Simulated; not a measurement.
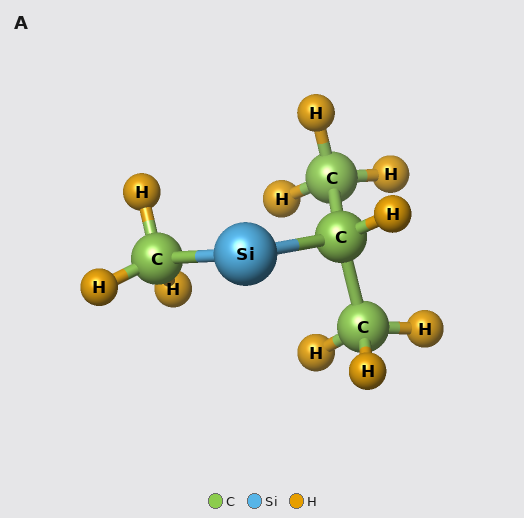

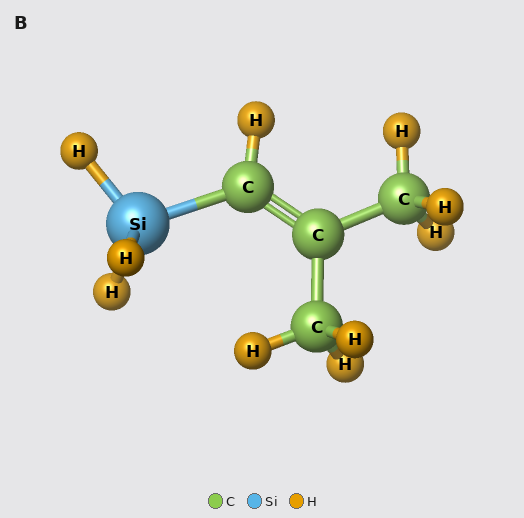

2 stationary structures of one formula. Geometries: PBE-D4/def2-SVP. Electronic energies: PBE-D4/def2-SVP, without zero-point energy. No frequency run is at hand to confirm each as a minimum. Each is one conformer, not always the lowest.

### Rank them by energy, lowest first.

B is lowest; A lies 79.6 kJ/mol above it. A is `C[Si]C(C)C`, B is `CC(C)=C[SiH3]`.

Timing: of two timed runs behind this (inputs of 15 atoms), the shorter took 7 s of wall time and the longer 28 s, on 4 threads of Arm Neoverse V1 or Arm Neoverse V2. The hosts were shared with other jobs. The program was a development build.
